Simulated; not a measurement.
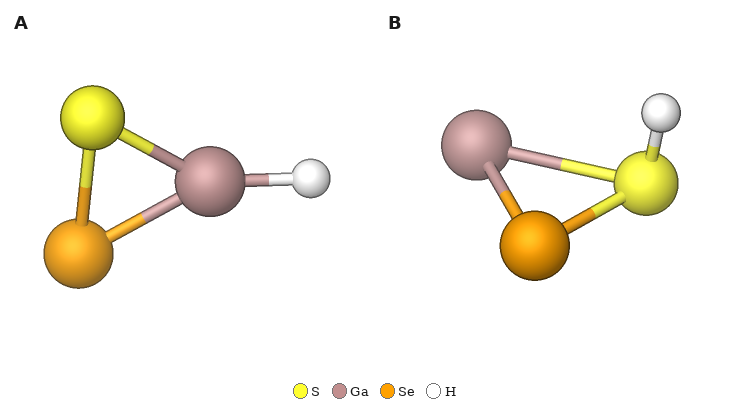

2 stationary structures of one formula. Geometries: PBE0-D4/def2-TZVP. Electronic energies: RHF-CCSD(T) (frozen core)/def2-TZVPP, without zero-point energy. No frequency run is at hand to confirm each as a minimum.

> Which structure is the most stable?

B is lowest (C1); A lies 4.8 kcal/mol above it (Cs).

Give E(B) − E(A) in kcal/mol at these levels too: PBE-D4/def2-TZVPP; r2SCAN-D4/def2-TZVPP; B3LYP-D4/def2-TZVPP; PBE0-D4/def2-TZVP; ωB97M-V/def2-TZVPP; RHF-CCSD(T) (frozen core)/def2-TZVPP; PBE0-D4/def2-TZVPP.

| level | E(B) − E(A) (kcal/mol) |
| --- | --- |
| PBE-D4/def2-TZVPP | −10.2 |
| r2SCAN-D4/def2-TZVPP | −6.0 |
| B3LYP-D4/def2-TZVPP | −12.4 |
| PBE0-D4/def2-TZVP | −8.3 |
| ωB97M-V/def2-TZVPP | −9.8 |
| RHF-CCSD(T) (frozen core)/def2-TZVPP | −4.8 |
| PBE0-D4/def2-TZVPP | −8.5 |

Time and hardware: 14 timed runs behind this (inputs of 4 atoms) needed 3.8 to 83 s of wall time each (median 9.1 s), on 2 threads of AMD EPYC. The hosts were shared with other jobs. The program was a development build.
